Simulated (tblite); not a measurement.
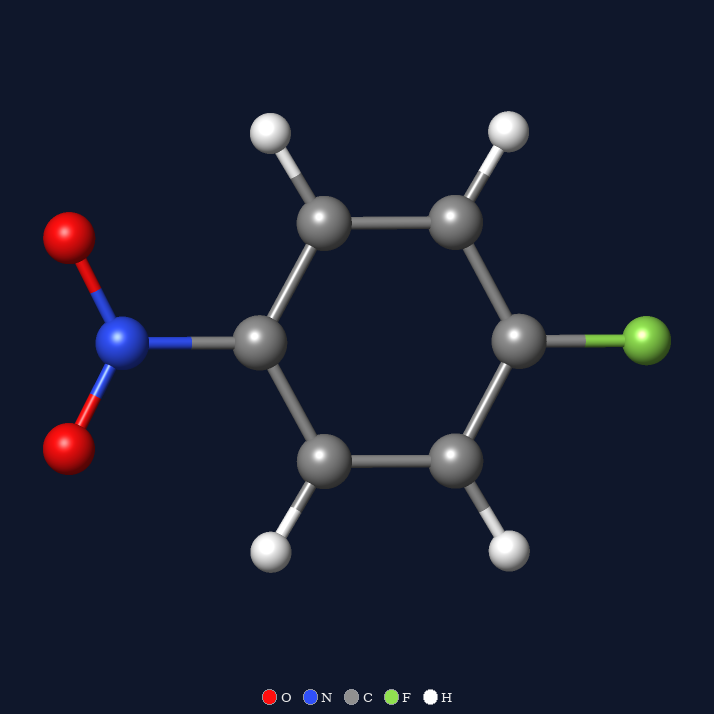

Source: calculation with tblite.

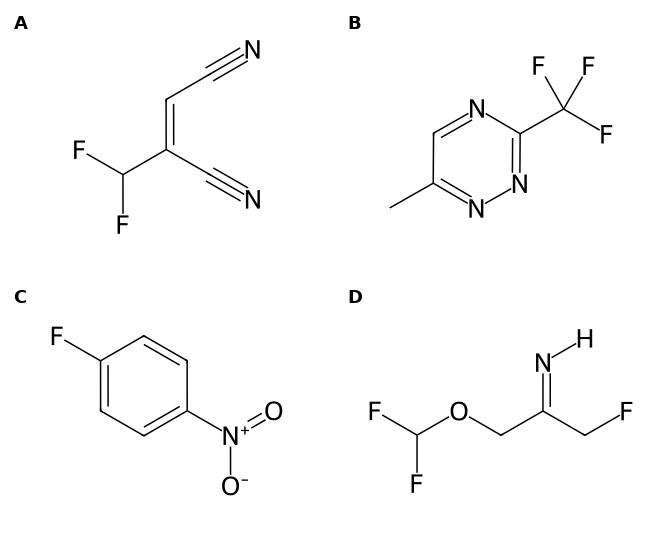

The first picture shows one of the molecules drawn in the second. Which?

C, `O=[N+]([O-])c1ccc(F)cc1`.

Run times: 4 timed runs behind this (inputs of 11 to 15 atoms) took 0.26 to 0.5 s of wall time each, on one thread of Arm Neoverse V1 or Arm Neoverse V2. The hosts were shared with other jobs.
